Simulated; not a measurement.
**doublet OH: levels of theory compared**

We compute a comparison of 6 runs (UB3LYP/6-31G*, U-r2SCAN0/aug-cc-pVTZ, U-revPBE/aug-cc-pVTZ, UHSE06/aug-cc-pVTZ, UPBE/aug-cc-pVTZ, UCCSD/aug-cc-pVTZ) of doublet OH. 

The results are computed with an electronic-structure code.

## (1) Starting point

The species is OH (2 atoms), meant as a doublet with charge 0. As SMILES of the parent species, `[OH-]`. The shape is that of a PBE0-D4/def2-TZVPD optimisation. That shape belongs to the parent species and isn't relaxed for this state.

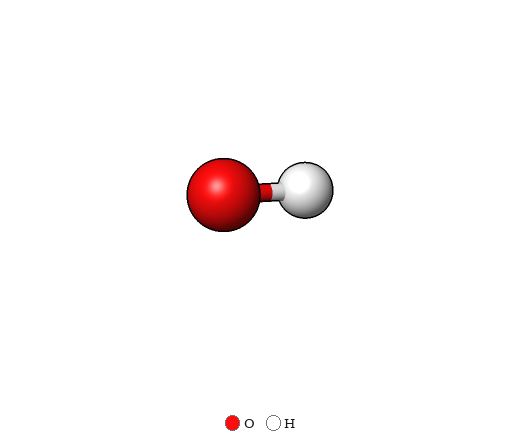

Viewed from a chosen angle; oxygen red, hydrogen white.

## (2) A single-point energy at UB3LYP/6-31G(d) (Cartesian functions) (run 1)

File run.yaml:

```yaml
crystal:
  periodic: [false, false, false]
  atoms:
    - {symbol: O, position_ang: [0.411800, -0.131800, 0.212500]}
    - {symbol: H, position_ang: [-0.411800, 0.131800, -0.212500]}
basis:
  gaussian:
    orbitals: "6-31G*"
magnetization:
  spin_polarized: true
  initial_magnetization: 1
hamiltonian:
  xc: {name: B3LYP}
accuracy: high
output:
  orbitals: {seedname: orbitals}
```

Run with:

```console
$ dft run run.yaml --threads 1 --pin off --max-ram 3480MiB --events-out events.jsonl --progress --plain --runs-dir runs
```

The log of the run:

```text
Warning: RAYON_NUM_THREADS=1 ignored (pool sized by the plan → 1); use --threads N
Functional definition: B3LYP
  name "B3LYP"
  parameter a0 = 0.2
  parameter ax = 0.72
  parameter ac = 0.81
  exchange = (1 - a0 - ax)*slater_x + ax*b88_x + a0*exact_x
  correlation = (1 - ac)*vwn_rpa_c + ac*lyp_c
245 factors; integrals over basis functions are off by at most 1.7e-9 eV
mean field evaluation 1: about -2059.4634 eV, gradient 1.7e1 eV
mean field evaluation 2: about -2059.2132 eV, gradient 1.9e1 eV
mean field evaluation 4: about -2060.5317 eV, gradient 3.0e-1 eV
mean field evaluation 8: about -2060.5311 eV, gradient 1.6e-3 eV
mean field evaluation 16: about -2060.5311 eV, gradient 3.9e-8 eV
mean field -2060.53105508 eV, -75.7231195961 hartree, gradient 3.9e-8 eV, S^2 0.751889; 0 other end points of the search recorded, 0 dependent functions left out
reference -2060.53107058 eV, -75.7231201657 hartree; 5, 4 occupied and 12, 13 virtual orbitals, 245 factors
Total energy: -2060.53107058 eV, -75.7231201657 hartree
```

Wall time 0.6 s (1 thread of Arm Neoverse V1, shared host).

## (3) The energy at U-r2SCAN0/aug-cc-pVTZ (run 2)

File in.yaml:

```yaml
crystal:
  periodic: [false, false, false]
  atoms:
    - symbol: O
      position_ang: [0.411800, -0.131800, 0.212500]
    - symbol: H
      position_ang: [-0.411800, 0.131800, -0.212500]
basis:
  gaussian:
    orbitals: aug-cc-pVTZ
magnetization:
  spin_polarized: true
  initial_magnetization: 1
hamiltonian:
  xc: {name: r2SCAN0}
accuracy: high
output: {orbitals: {seedname: orbitals}}
```

Run with:

```console
$ dft run in.yaml --threads 1 --pin off --max-ram 3480MiB --events-out events.jsonl --progress --plain --runs-dir runs
```

The log of the run:

```text
Warning: RAYON_NUM_THREADS=1 ignored (pool sized by the plan → 1); use --threads N
Functional definition: r2SCAN0
  name "r2SCAN0"
  parameter a = 0.25
  parameter k0 = 0.174
  parameter k1 = 0.065
  parameter a1 = 4.9479
  exchange = (1 - a)*r2scan_x(k0 = k0, k1 = k1, a1 = a1) + a*exact_x
  correlation = r2scan_c
898 factors; integrals over basis functions are off by at most 3.4e-9 eV
mean field evaluation 1: about -2059.4340 eV, gradient 1.8e1 eV
mean field evaluation 2: about -2059.3139 eV, gradient 1.9e1 eV
mean field evaluation 4: about -2060.4743 eV, gradient 6.5e-2 eV
mean field evaluation 8: about -2060.4757 eV, gradient 3.0e-3 eV
mean field evaluation 16: about -2060.4757 eV, gradient 1.7e-7 eV
mean field -2060.47572935 eV, -75.7210864130 hartree, gradient 2.8e-8 eV, S^2 0.754202; 0 other end points of the search recorded, 0 dependent functions left out
reference -2060.47573239 eV, -75.7210865246 hartree; 5, 4 occupied and 64, 65 virtual orbitals, 898 factors
Total energy: -2060.47573239 eV, -75.7210865246 hartree
```

Run time: 3.6 s. Hardware: 1 thread of Arm Neoverse V1, shared host; peak memory 0.16 GiB.

Runs 3 to 5 aren't shown in full; the table further down has their settings and results.

## (4) The energy at UCCSD/aug-cc-pVTZ (run 6)

File molecule.yaml:

```yaml
crystal:
  periodic: [false, false, false]
  atoms:
    - symbol: O
      position_ang: [0.411800, -0.131800, 0.212500]
    - symbol: H
      position_ang: [-0.411800, 0.131800, -0.212500]
basis:
  gaussian:
    orbitals: aug-cc-pVTZ
magnetization:
  spin_polarized: true
  initial_magnetization: 1
correlation:
  method: ccsd
  frozen_orbitals: {H: 0, O: 1}
accuracy: high
scf:
  omitted_lower_state_checks: [cluster_reference, increment]
```

Run with:

```console
$ dft run molecule.yaml --threads 1 --pin off --max-ram 3480MiB --events-out events.jsonl --progress --plain --runs-dir runs
```

The log of the run:

```text
Warning: RAYON_NUM_THREADS=1 ignored (pool sized by the plan → 1); use --threads N
Functional definition: HF
  name "HF"
  exchange = exact_x
  correlation = 0
these checks for a lower state are left out or cut short: cluster_reference, increment
898 factors; integrals over basis functions are off by at most 3.4e-9 eV
mean field evaluation 1: about -2051.8209 eV, gradient 1.2e1 eV
mean field evaluation 2: about -2051.8209 eV, gradient 1.2e1 eV
mean field evaluation 4: about -2052.3245 eV, gradient 1.3e0 eV
mean field evaluation 8: about -2052.3324 eV, gradient 5.6e-4 eV
mean field evaluation 16: about -2052.3320 eV, gradient 2.3e-1 eV
mean field -2052.33241356 eV, -75.4218250773 hartree, gradient 2.7e-8 eV, S^2 0.757001; 2 other end points of the search recorded, 0 dependent functions left out
1 core orbitals not correlated: weight in the atoms' cores, before any rotation towards them, 1.000 or more for the frozen orbitals, at most 0.000 for the correlated occupied ones
reference -2052.33241356 eV, -75.4218250773 hartree; 4, 3 occupied and 64, 65 virtual orbitals, 898 factors
second order -5.56418232 eV of doubles, -0.00000000 eV of singles
cycle   1  -5.79135483 eV  change   -2.3e-1 eV  update   3.8e-2
cycle   2  -5.90152876 eV  change   -1.1e-1 eV  update   1.2e-2
cycle   3  -5.92851669 eV  change   -2.7e-2 eV  update   6.1e-3
cycle   4  -5.92636906 eV  change    2.1e-3 eV  update   2.1e-3
cycle   5  -5.92685974 eV  change   -4.9e-4 eV  update   9.1e-4
cycle   6  -5.92732427 eV  change   -4.6e-4 eV  update   3.4e-4
cycle   7  -5.92732642 eV  change   -2.2e-6 eV  update   1.1e-4
cycle   8  -5.92734603 eV  change   -2.0e-5 eV  update   3.5e-5
cycle   9  -5.92734487 eV  change    1.2e-6 eV  update   1.2e-5
cycle  10  -5.92734006 eV  change    4.8e-6 eV  update   4.6e-6
cycle  11  -5.92734306 eV  change   -3.0e-6 eV  update   1.8e-6
cycle  12  -5.92734282 eV  change    2.4e-7 eV  update   6.9e-7
cycle  13  -5.92734291 eV  change   -8.3e-8 eV  update   2.5e-7
cycle  14  -5.92734286 eV  change    4.3e-8 eV  update   1.1e-7
cycle  15  -5.92734286 eV  change    5.2e-9 eV  update   4.3e-8
cycle  16  -5.92734286 eV  change   -1.1e-9 eV  update   1.9e-8
cycle  17  -5.92734286 eV  change   -4.1e-9 eV  update   1.1e-8
cycle  18  -5.92734263 eV  change    2.3e-7 eV  update   4.1e-8
cycle  19  -5.92734262 eV  change    1.3e-8 eV  update   9.6e-9
cycle  20  -5.92734261 eV  change    9.3e-9 eV  update   3.1e-9
cycle  21  -5.92734261 eV  change    2.4e-9 eV  update   1.3e-9
cycle  22  -5.92734261 eV  change   5.3e-10 eV  update  5.5e-10
Total energy: -2058.25975616 eV, -75.6396509005 hartree
Checks for a lower state left out: cluster_reference, increment
```

It took 4.5 s on 1 thread of Arm Neoverse V1, shared host; peak memory 0.36 GiB.

## (5) Overview of the runs

```csv
run,level,Cartesian functions,frozen core orbitals,energy (Eh),HOMO energy (eV),LUMO energy (eV),⟨S²⟩,wall time
1,UB3LYP/6-31G* (Cartesian functions),yes,–,-75.723120,-8.24,-4.20,0.752,0.6 s
2,U-r2SCAN0/aug-cc-pVTZ,no,–,-75.721087,-9.52,-3.63,0.754,3.6 s
3,U-revPBE/aug-cc-pVTZ,no,–,-75.743231,-7.34,-6.28,0.752,1.9 s
4,UHSE06/aug-cc-pVTZ,no,–,-75.682056,-8.83,-4.73,0.753,2 s
5,UPBE/aug-cc-pVTZ,no,–,-75.682199,-7.39,-6.47,0.752,2.5 s
6,UCCSD/aug-cc-pVTZ,no,1,-75.639651,–,–,0.757,4.5 s
```

## (6) What came out

| quantity | value |
| --- | --- |
| run 6: total energy | -75.63965 Eh |
| run 6: correlation energy (1 core orbital frozen) | -217.8 mEh |
| run 6: ⟨S²⟩ of the reference determinant | 0.757 |
| run 6: T1 diagnostic | 0.010 |

What this shows: Totals of different functionals can't be ranked against each other. All runs together took 15 s, the longest 4.5 s.
